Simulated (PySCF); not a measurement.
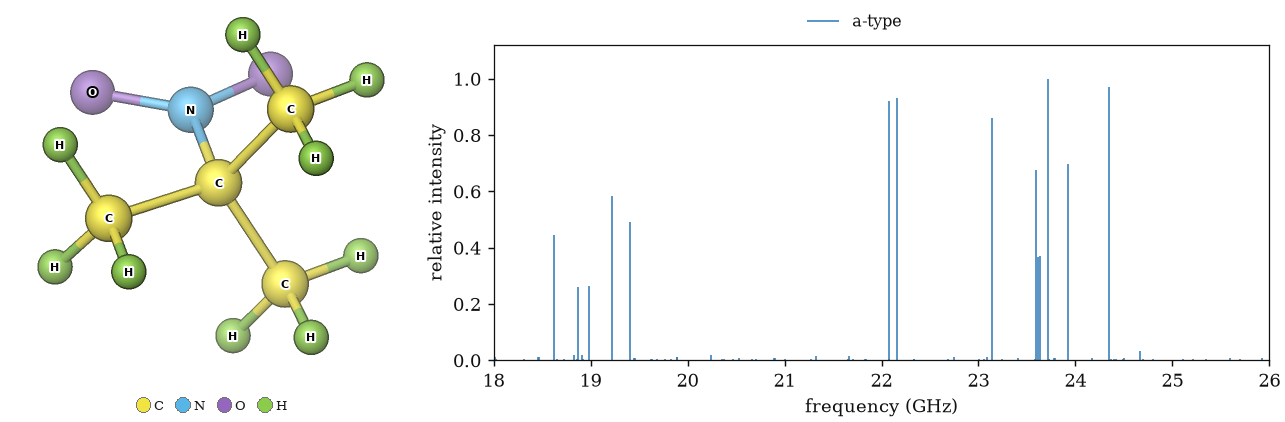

C₄H₉NO₂, SMILES CC(C)(C)[N+](=O)[O-]. Simulated rotational absorption lines between 18 and 26 GHz at 10 K: rigid rotor with the equilibrium constants and dipole of one optimised conformer (PBE0-D3(BJ)/def2-SVP, PySCF), commonest isotopes; no centrifugal distortion, hyperfine structure, internal rotation or nuclear-spin weights; lines within 1 MHz of each other are summed. Lines of different type are drawn apart.

### What are the rotational constants, and what kind of rotor is it?

Rotational constants A, B, C = 3.409, 2.536, 2.140 GHz; Ray's κ = −0.38, an asymmetric top on the prolate side.

### Assign the strongest lines, as J(Ka,Kc).

```
  GHz   upper   lower  type  relative intensity
23.72  5(1,4)  4(1,3)     a                1.00
24.34  5(2,3)  4(2,2)     a                0.97
22.16  5(0,5)  4(0,4)     a                0.93
22.07  5(1,5)  4(1,4)     a                0.92
```

Caveats: coarse grid, loose stop and no frequency check, small forces are noise and the end may be a saddle.

The PBE0-D3(BJ)/def2-SVP geometry optimisation behind this (16 atoms in its input) needed 41 s of wall time on one thread of Intel Xeon 6975P-C, with a peak memory of 0.6 GiB. The host was shared with other jobs.
